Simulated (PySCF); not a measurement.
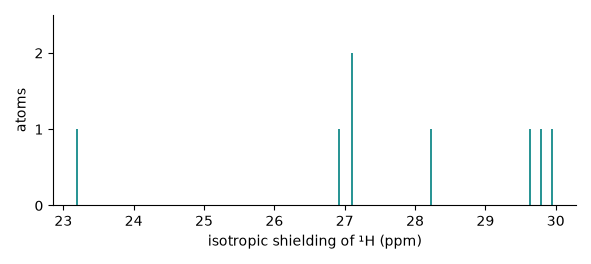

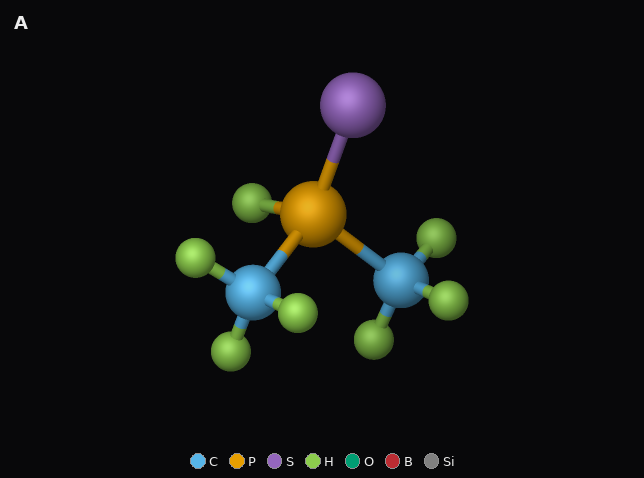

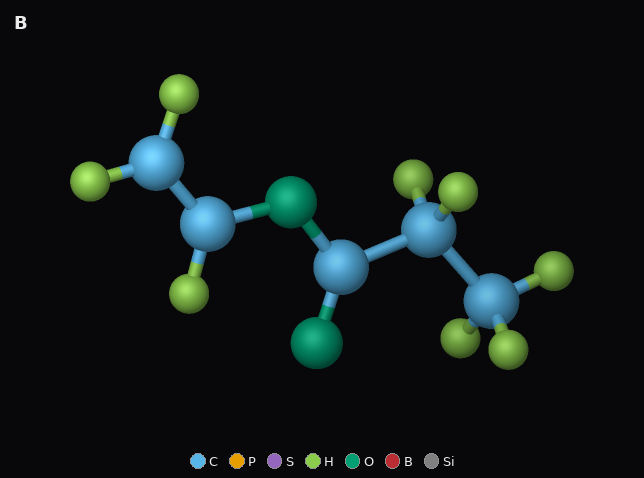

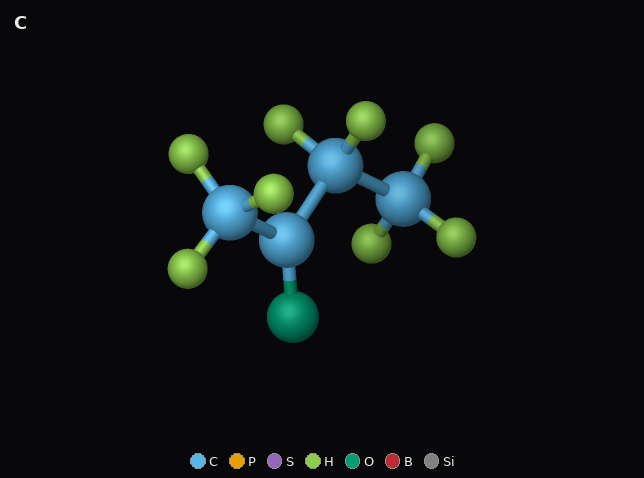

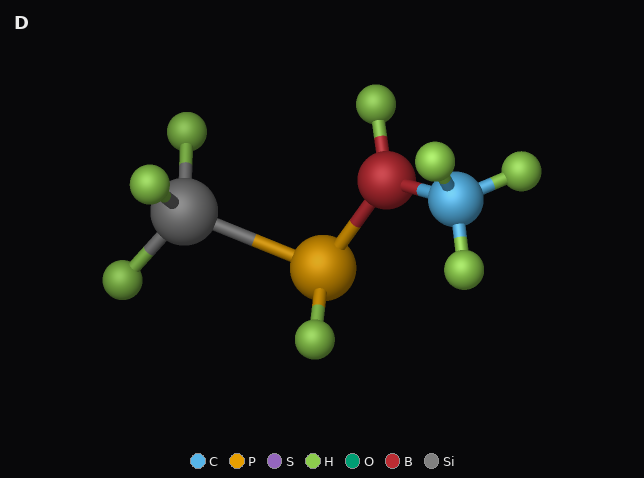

The sticks are computed shieldings of one of the molecules, for one fixed geometry (PBE0-D3(BJ)/def2-SVP) with near-equal lines merged to their mean. Low shielding means a high chemical shift. Method: GIAO PBE0/pcSseg-1 NMR shielding, non-relativistic, IEF-PCM chloroform (PySCF 2.14.0).

Match the spectrum to a structure.

Answer. D, `CBP[SiH3]`. Its 8 H atoms give lines at 23.19, 26.92, 27.10 (2 atoms), 28.22, 29.63, 29.78, 29.95 ppm.

Run times: 4 timed runs behind this (PBE0/pcSseg-1 NMR shielding; inputs of 11 to 15 atoms) took 8 to 14 s of wall time each, on one thread of various Arm Neoverse and Intel Xeon processors. The hosts were shared with other jobs, which can slow a run.
